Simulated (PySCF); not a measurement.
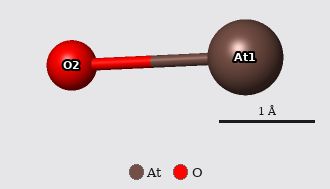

**Figure 1.** The input geometry (ball-and-stick view, seen at an oblique angle; atoms are numbered from 1 in the order of the input).

**Single-point calculation, with input and output: AtO (charge +1)**

The run: single-point calculation of AtO, charge +1, multiplicity 3. Method and program: UHF/def2-svpd, stability (PySCF 2.14.0).

Some settings of this run were made unusual or wrong on purpose.

## The input
```python
from pyscf import gto, scf

mol = gto.M(
    atom='At 0 0 0; O 0 0 2.019',
    basis='def2-svpd',
    charge=1,
    spin=2,
    verbose=3,
)
mf = scf.UHF(mol)
mf.kernel()
mf.stability(internal=True, external=True)
mf.dip_moment()
print('orbital energies (hartree):', [e[max(0, n-3):n+3].round(4) for e, n in zip(mf.mo_energy, mol.nelec)])
```

Launch command:
```bash
OMP_NUM_THREADS=1 python input.py
```

## Log
```
WARN: ECP not specified. The basis set def2-svpd include an ECP. Recommended ECP: def2-SVPD.

WARN: HOMO -9.96509311371668 >= LUMO -10.0461020322969

WARN: HOMO 3.66780851809809 >= LUMO 3.05339112769461

WARN: HOMO 0.172474551383907 >= LUMO -0.121417779819659

WARN: HOMO 0.00266908635998941 >= LUMO -0.0718119908180799

converged SCF energy = -3620.5302693365  <S^2> = 2.0048909  2S+1 = 3.0032588
<class 'pyscf.scf.uhf.UHF'> wavefunction is stable in the internal stability analysis
<class 'pyscf.scf.uhf.UHF'> wavefunction is stable in the real -> complex stability analysis
<class 'pyscf.scf.uhf.UHF'> wavefunction has an UHF/UKS -> GHF/GKS instability

WARN: System has nonzero charge 1; the dipole moment is origin-dependent.
Location of origin: [0. 0. 0.]

Dipole moment(X, Y, Z, Debye):  0.00000,  0.00000, -70.21797
orbital energies (hartree): [array([-0.5127, -0.0957,  0.0742,  0.2914,  0.3693,  0.7891]), array([-0.4804, -0.4739, -0.4671,  0.1178,  0.3189,  0.3518])]
```

## Outcome

| quantity | value |
| --- | --- |
| outcome | converged |
| SCF energy | −3620.530269 hartree |
| ⟨S²⟩ | 2.005 |
| stability analysis | internal: stable; real -> complex: stable; UHF/UKS -> GHF/GKS: unstable |
| hardware | 1 CPU thread, shared host |
| wall time | 2.4 s |

## Diagnosis

Some settings of this run were drawn to be unusual or wrong. It converged; results that depend on the unusual settings are not reference values. Notes on the run: ECP not specified.

Hardware used: one thread of Arm Neoverse V1. The machine was shared with other jobs.
